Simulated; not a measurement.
Hg2PtS4

```yaml
crystal:
  lattice:
    - [-10.37757, 0.00000, -10.81817]
    - [0.00000, -3.71582, 0.00000]
    - [-3.07040, 0.00000, 4.72222]
  atoms:
    - { symbol: Hg, position: [0.55400, 0.00000, 0.60223] }
    - { symbol: Hg, position: [0.05400, 0.50000, 0.60223] }
    - { symbol: Hg, position: [0.94498, 0.00000, 0.00198] }
    - { symbol: Hg, position: [0.44498, 0.50000, 0.00198] }
    - { symbol: Pt, position: [0.70129, 0.00000, 0.00968] }
    - { symbol: Pt, position: [0.20129, 0.50000, 0.00968] }
    - { symbol: S, position: [0.89210, 0.50000, 0.65560] }
    - { symbol: S, position: [0.39210, 0.00000, 0.65560] }
    - { symbol: S, position: [0.83299, 0.00000, 0.30284] }
    - { symbol: S, position: [0.33299, 0.50000, 0.30284] }
    - { symbol: S, position: [0.56878, 0.00000, 0.17523] }
    - { symbol: S, position: [0.06878, 0.50000, 0.17523] }
    - { symbol: S, position: [0.70988, 0.50000, 0.78884] }
    - { symbol: S, position: [0.20988, 0.00000, 0.78884] }
```

Space group Cm; a cell that goes back to a database of computed crystals (as listed there, or changed since), not necessarily the ambient phase; started from the Zr2FeS4-8 prototype, which need not be the ambient phase.

These are results of an electronic-structure code, DFT, PBEsol, plane waves, PAW, not measurements.

What will maps of the valence pseudo-density and electron localisation function show?

Answer. Hg–S (2.47 Å): the density is about 0.55 e/Å³ at the midpoint; the ELF peaks at about 0.85 in the valence shell of S, 0.8 Å from its nucleus, and drops to about 0.25 between the two atoms.
Hg–S (2.51 Å): ρ is about 0.5 e/Å³ halfway; the ELF peaks at about 0.85 in the valence shell of S, 0.8 Å from its nucleus, and drops to about 0.25 between the two atoms.

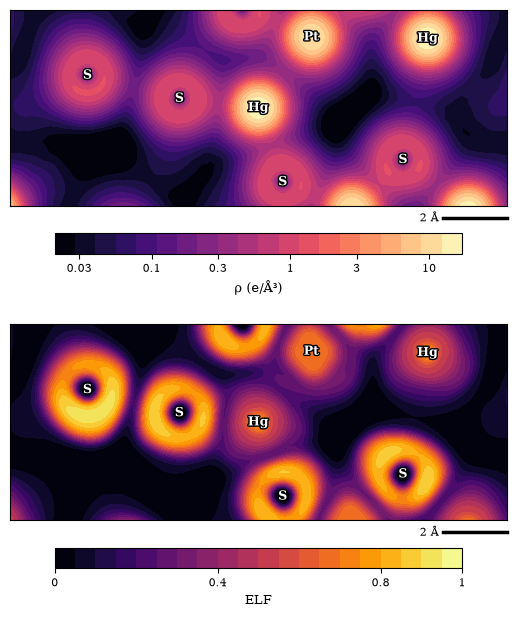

Computed valence pseudo-density and electron localisation function on the (010) plane of the conventional cell, in this order. 

The density is the valence pseudo-density of a PAW calculation; it isn't the true density close to the nuclei.

The PBEsol relaxation behind this (7 atoms in its input) took 3 min of wall time on 4 threads of Intel Xeon 6975P-C (Granite Rapids), with a peak memory of 0.83 GiB. The command was `dft run input.yaml --threads 4 --pin off --max-ram 4608MiB --backend cpu --events-out ev --progress --plain --runs-dir out`. The host was shared, so the time is rough. The program was a development build.
